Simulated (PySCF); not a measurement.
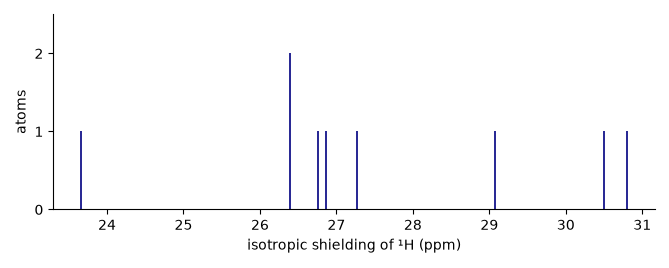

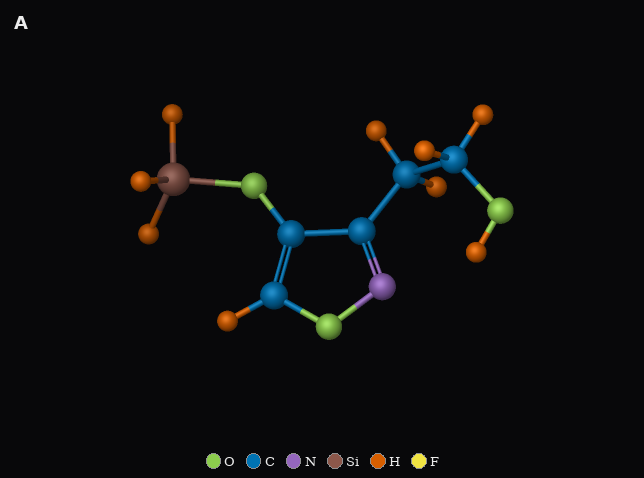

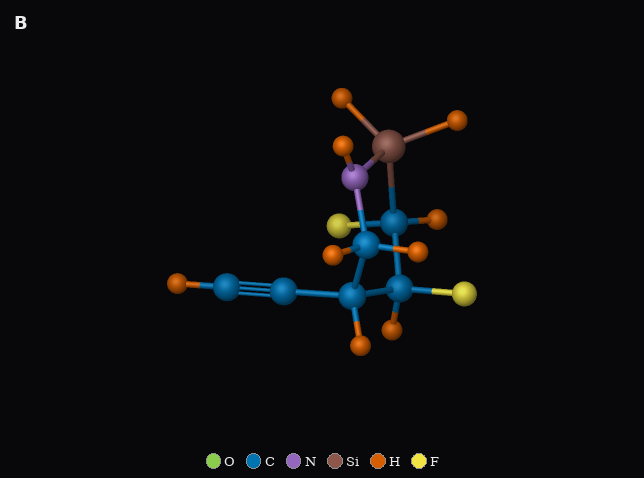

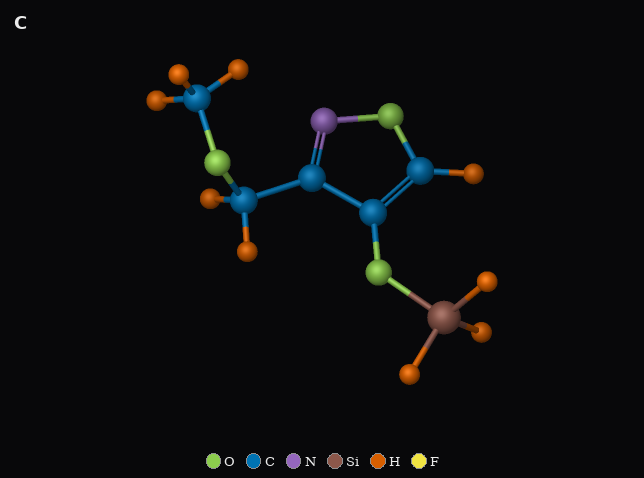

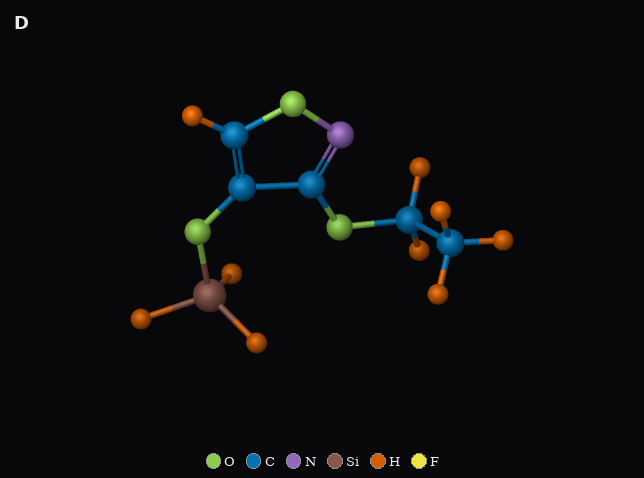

The sticks are computed shieldings of one of the molecules, for one fixed geometry (GFN2-xTB) with near-equal lines merged to their mean. Low shielding means a high chemical shift. Method: GIAO PBE0/pcSseg-1 NMR shielding, non-relativistic, gas phase (PySCF 2.14.0).

### Which molecule gives this pattern?

D, `CCOc1nocc1O[SiH3]`. Its 9 H atoms give lines at 23.65, 26.40 (2 atoms), 26.76, 26.87, 27.27, 29.07, 30.50, 30.81 ppm.

The geometry is semi-empirical. Around Si such bond lengths and angles can be off by a tenth of an ångström or more and by several degrees, and values that hang on the shape move with them.

Time and hardware: 4 timed runs behind this (PBE0/pcSseg-1 NMR shielding; inputs of 19 atoms) needed 85 s to 1.8 min of wall time each, on one thread of Arm Neoverse N1. The hosts were shared with other jobs, which can slow a run.
